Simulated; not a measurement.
C2H4IN: several calculations on one system

**1. Relaxation**

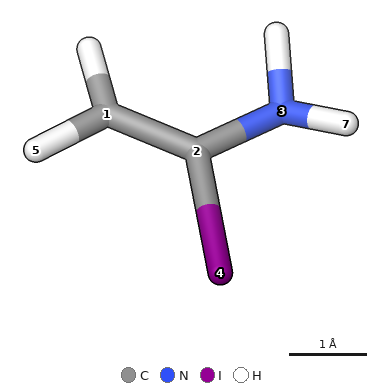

Starting structure of C2H4IN. A stick model, seen at a tilt.

The run was meant to prepare an end point of a later path (torsion) calculation, from a guessed geometry; whether the relaxed structure still is that end point isn't judged here.

Computed with an electronic-structure code, RHF/def2-SVP.

Input
```yaml
crystal:
  periodic: [false, false, false]
  atoms:
    - { symbol: C, position_ang: [-0.2259, 1.119, -0.1284] }
    - { symbol: C, position_ang: [-0.168, -0.1643, -0.2705] }
    - { symbol: "N", position_ang: [0.7812, -0.9136, 0.3092] }
    - { symbol: I, position_ang: [-1.4495, -1.2176, -1.394] }
    - { symbol: H, position_ang: [-1.0653, 1.7174, -0.6417] }
    - { symbol: H, position_ang: [0.4405, 1.7474, 0.4434] }
    - { symbol: H, position_ang: [0.5372, -1.872, 0.474] }
    - { symbol: H, position_ang: [1.242, -0.4735, 1.1522] }
basis:
  gaussian: { orbitals: def2-SVP }
hamiltonian:
  xc: hf
relax:
  f_tol: 0.015
  max_steps: 40
```

Command:
```bash
dft run input.yaml --threads 1 --pin off --max-ram 2048MiB --backend cpu --events-out ev --progress --plain --runs-dir out
```

Where does the relaxation end?

Answer. Over 7 geometry steps the energy falls by 45.2 kJ/mol. Largest force component: 4.3 eV/Å at the start, 0.0078 eV/Å at the end. H8 moves most after the best rigid fit: 0.19 Å. Largest moves by element: H 0.19 Å, I 0.12 Å, C 0.07 Å, N 0.05 Å. Among the contacts that change: C2–I4 2.003 → 2.121 Å, C1–H5 1.152 → 1.078 Å, N3–H8 1.057 → 1.003 Å, C2–N3 1.341 → 1.382 Å. Bond angles that change, for instance: C2–C1–H6 127.5° → 119.7°, H5–C1–H6 112.5° → 117.9°, C1–C2–N3 122.6° → 126.8°. The run took 21 s on 1 thread of Arm Neoverse V2 (shared host), peak memory 0.19 GiB.

Step by step:

```json
{"step": "0", "E − E(0), kJ/mol": "0.00", "largest force component, eV/Å": "4.2935"}
{"step": "1", "E − E(0), kJ/mol": "-40.62", "largest force component, eV/Å": "1.1299"}
{"step": "2", "E − E(0), kJ/mol": "-43.79", "largest force component, eV/Å": "0.3281"}
{"step": "3", "E − E(0), kJ/mol": "-44.60", "largest force component, eV/Å": "0.1856"}
{"step": "4", "E − E(0), kJ/mol": "-45.06", "largest force component, eV/Å": "0.0928"}
{"step": "5", "E − E(0), kJ/mol": "-45.17", "largest force component, eV/Å": "0.0660"}
{"step": "6", "E − E(0), kJ/mol": "-45.20", "largest force component, eV/Å": "0.0217"}
{"step": "7", "E − E(0), kJ/mol": "-45.20", "largest force component, eV/Å": "0.0078"}
```

Final geometry:

```xyz
8

C    -0.2853    1.1619   -0.1268
C    -0.1674   -0.1505   -0.2453
N     0.8078   -0.9497    0.3215
I    -1.4914   -1.2260   -1.5057
H    -1.0233    1.7261   -0.6740
H     0.3872    1.7057    0.5278
H     0.4989   -1.8469    0.6388
H     1.3656   -0.4777    1.0079
```

The end point in the same view:

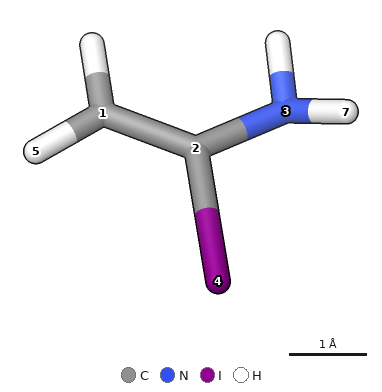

**2. Relaxation**

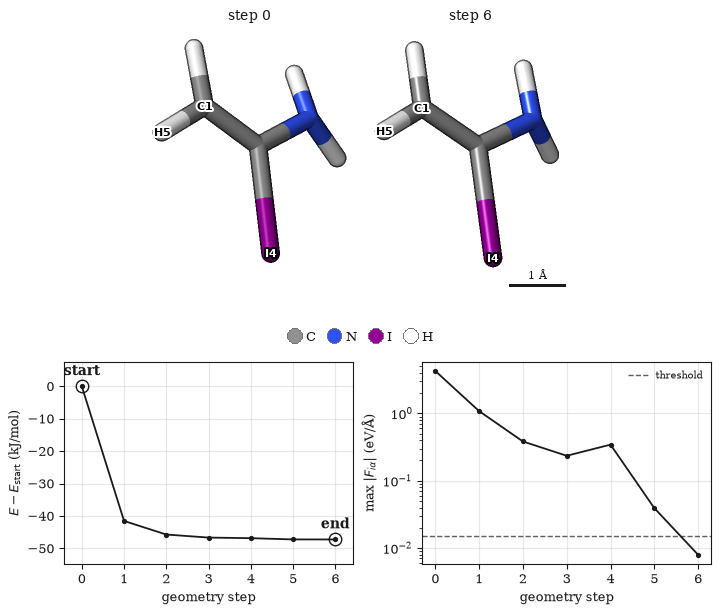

First and last geometry of a relaxation of C2H4IN, with the history of the run. A stick model, seen from a free direction.

The run was meant to prepare an end point of a later path (torsion) calculation, from a guessed geometry; whether the relaxed structure still is that end point isn't judged here.

The calculation used RHF/def2-SVP.

The input:
```yaml
crystal:
  periodic: [false, false, false]
  atoms:
    - { symbol: C, position_ang: [-0.2259, 1.119, -0.1284] }
    - { symbol: C, position_ang: [-0.168, -0.1643, -0.2705] }
    - { symbol: "N", position_ang: [0.7812, -0.9136, 0.3092] }
    - { symbol: I, position_ang: [-1.4495, -1.2176, -1.394] }
    - { symbol: H, position_ang: [-1.0653, 1.7174, -0.6417] }
    - { symbol: H, position_ang: [0.4405, 1.7474, 0.4434] }
    - { symbol: H, position_ang: [1.6396, -0.44021, 0.51963] }
    - { symbol: H, position_ang: [0.94984, -1.85058, -0.14939] }
basis:
  gaussian: { orbitals: def2-SVP }
hamiltonian:
  xc: hf
relax:
  f_tol: 0.015
  max_steps: 40
```

Run as
```bash
dft run input.yaml --threads 1 --pin off --max-ram 2048MiB --backend cpu --events-out ev --progress --plain --runs-dir out
```

> Did the run converge, and what did it change?

It converged. H7 moves most after the best rigid fit: 0.23 Å. By element the largest moves are H 0.23 Å, I 0.16 Å, C 0.07 Å, N 0.06 Å. Some distances before and after: C2–I4 2.003 → 2.121 Å, C1–H5 1.152 → 1.078 Å, N3–H8 1.057 → 1.001 Å, C2–N3 1.341 → 1.383 Å. Bond angles that change, for instance: C2–C1–H6 127.5° → 119.8°, H5–C1–H6 112.5° → 117.9°, C1–C2–N3 122.6° → 126.8°. Over 6 geometry steps the energy falls by 47.2 kJ/mol. Largest force component: 4.3 eV/Å at the start, 0.0079 eV/Å at the end. Cost: 18 s on 1 thread of Arm Neoverse V2, with other jobs on the host, peak memory 0.19 GiB.

**3. Path**

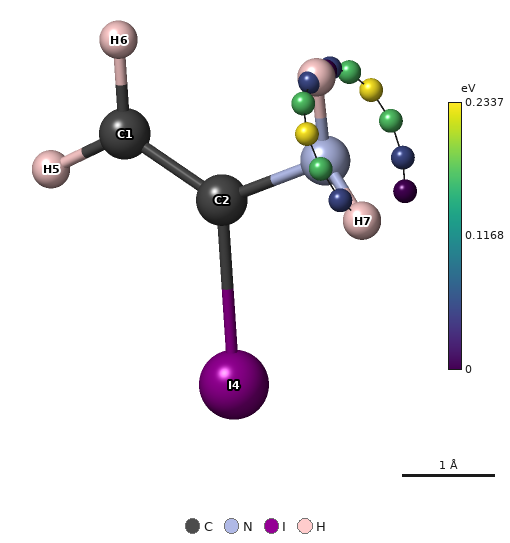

NEB run on C2H4IN. Images are numbered from 0 (start) to 6 (end). The start is drawn whole; smaller spheres mark the moving atoms (H) in the later images, joined by lines and coloured by the energy of the image relative to the start. A ball-and-stick model, seen at a tilt.

Method: RHF/def2-SVP.

Input
```yaml
crystal:
  periodic: [false, false, false]
  atoms:
    - { symbol: C, position_ang: [-0.284995, 1.161918, -0.126945] }
    - { symbol: C, position_ang: [-0.167741, -0.150535, -0.245008] }
    - { symbol: "N", position_ang: [0.807904, -0.949884, 0.320856] }
    - { symbol: I, position_ang: [-1.49378, -1.226097, -1.50316] }
    - { symbol: H, position_ang: [-1.023537, 1.726147, -0.673388] }
    - { symbol: H, position_ang: [0.38855, 1.705754, 0.526544] }
    - { symbol: H, position_ang: [0.49908, -1.846754, 0.638995] }
    - { symbol: H, position_ang: [1.36672, -0.477747, 1.006307] }
basis:
  gaussian: { orbitals: def2-SVP }
hamiltonian:
  xc: hf
neb:
  order_check: false
  images: 5
  f_tol: 0.03
  max_iterations: 60
  initial_path: idpp
  final_atoms:
    - { symbol: C, position_ang: [-0.32171845, 1.15518415, -0.08885886] }
    - { symbol: C, position_ang: [-0.20778832, -0.157802, -0.20380627] }
    - { symbol: "N", position_ang: [0.53685748, -0.99915539, 0.60188974] }
    - { symbol: I, position_ang: [-1.33160516, -1.19627563, -1.67268168] }
    - { symbol: H, position_ang: [-0.99462804, 1.73115142, -0.70356068] }
    - { symbol: H, position_ang: [0.26290354, 1.68306615, 0.65686423] }
    - { symbol: H, position_ang: [1.15847584, -0.51578882, 1.22255744] }
    - { symbol: H, position_ang: [0.9897041, -1.75757789, 0.13179709] }
```

Run as
```bash
dft run input.yaml --threads 1 --pin off --max-ram 2048MiB --backend cpu --events-out ev --progress --plain --runs-dir out
```

> Describe the path and its energy.

The motion is a rotation about the C–N bond by about 150°. No bond forms or breaks between the ends. Bond angles that change up to the highest image, for instance: C–N–H 115.5° → 113.1°. The two ends have the same energy, and the highest point, image 3, lies 0.234 eV above the start. The band converged in 9 iterations, with a climbing image at the top.
